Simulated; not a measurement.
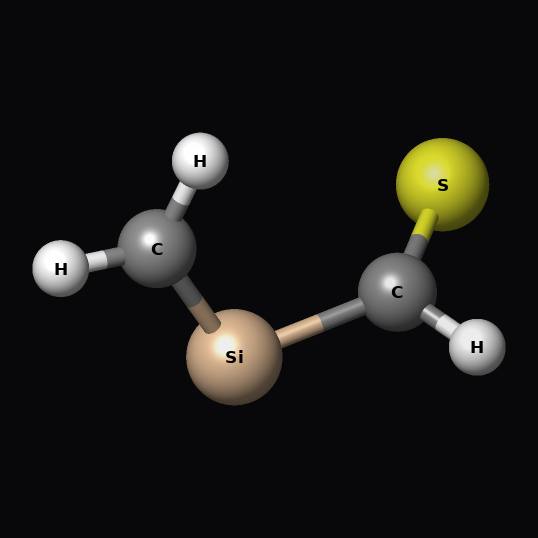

The picture shows a molecular structure as a ball-and-stick model. Every bond is drawn as one stick, whatever its order.

The species has charge −1 and is a spin singlet. The geometry was computed by an optimisation with PBE-D4/def2-SVPD. No frequency run is at hand to confirm it as a minimum.

Question: What is the molecular formula?

Answer: C2H3SSi(-), 7 atoms: 2 carbon, 3 hydrogen, 1 sulfur and 1 silicon.

Question: How many bonds of each kind are drawn?

Answer: 3 C–H, 2 C–Si, 1 C–S. Sticks follow a distance rule.

Time and hardware: the run behind this (7 atoms in its input) took 57 s of wall time on 2 threads of Arm Neoverse V2. The host was shared with other jobs. The program was a development build.
